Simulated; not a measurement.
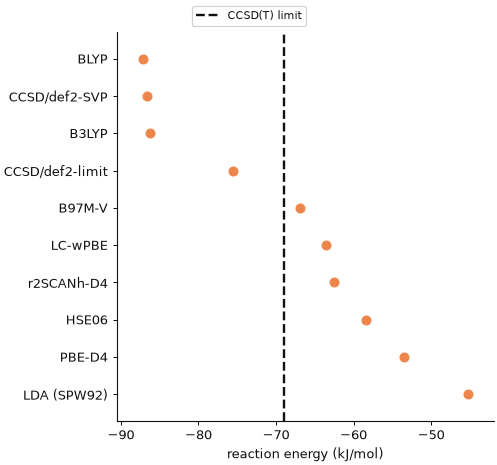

Electronic reaction energy of CH₈AlBSi₂ ([AlH2][CH]1[SiH2]B1[SiH3]) + SiH₄O₂ (O[SiH2]O) → AlSiH₅O₂ (O[SiH2][O][AlH2]) + CH₇BSi₂ ([SiH3]B1C[SiH2]1) (SMILES in brackets) at several levels (functionals in def2-TZVPP unless a basis is named), isolated molecules at PBE0-D4 triple-zeta geometries, minima by their frequencies, no zero-point or thermal terms. The line is frozen-core CCSD(T) at the basis limit (MP2 extrapolated from triple and quadruple zeta, plus CCSD(T) less MP2 in a smaller set). No dispersion term is added to BLYP, B3LYP, LC-wPBE and HSE06. The distance of CCSD/def2-SVP to the limit includes basis error.

### Which level comes closest to the line (CCSD(T) limit), and which misses most?

Closest B97M-V (−67.0 kJ/mol), against −69.0 kJ/mol; farthest LDA (SPW92) (−45.3 kJ/mol).

### Give the values.

```
          level  kJ/mol  less CCSD(T) limit
           BLYP   −87.2               −18.2
  CCSD/def2-SVP   −86.6               −17.6
          B3LYP   −86.3               −17.3
CCSD/def2-limit   −75.5                −6.5
         B97M-V   −67.0                 2.0
        LC-wPBE   −63.5                 5.5
     r2SCANh-D4   −62.6                 6.4
          HSE06   −58.4                10.6
         PBE-D4   −53.5                15.5
    LDA (SPW92)   −45.3                23.7
  CCSD(T) limit   −69.0                 0.0
```

Note: one conformer of each flexible molecule.
